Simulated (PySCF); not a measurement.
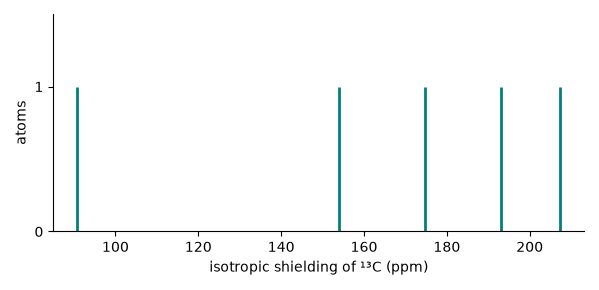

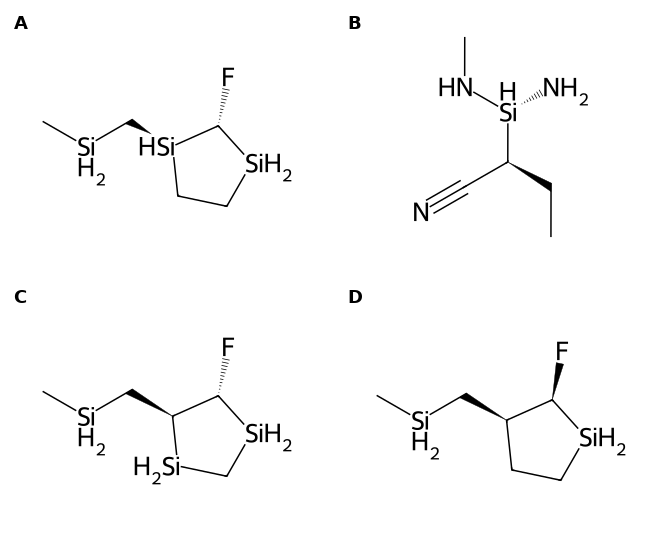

The sticks are computed shieldings of one of the molecules, for one fixed geometry (GFN2-xTB) with near-equal lines merged to their mean. Low shielding means a high chemical shift. Method: GIAO PBE0/pcSseg-1 NMR shielding, non-relativistic, gas phase (PySCF 2.14.0).

Question: Match the spectrum to a structure.

Answer: C, `C[SiH2]C[C@@H]1[SiH2]C[SiH2][C@H]1F`. Its 5 C atoms give lines at 90.8, 154.0, 174.7, 193.1, 207.3 ppm.

The geometry is semi-empirical. Around Si such bond lengths and angles can be off by a tenth of an ångström or more and by several degrees, and values that hang on the shape move with them.

Run times: 4 timed runs behind this (PBE0/pcSseg-1 NMR shielding; inputs of 22 to 24 atoms) took 91 s to 2.1 min of wall time each, on one thread of Arm Neoverse N1. The hosts were shared, so the times are rough.
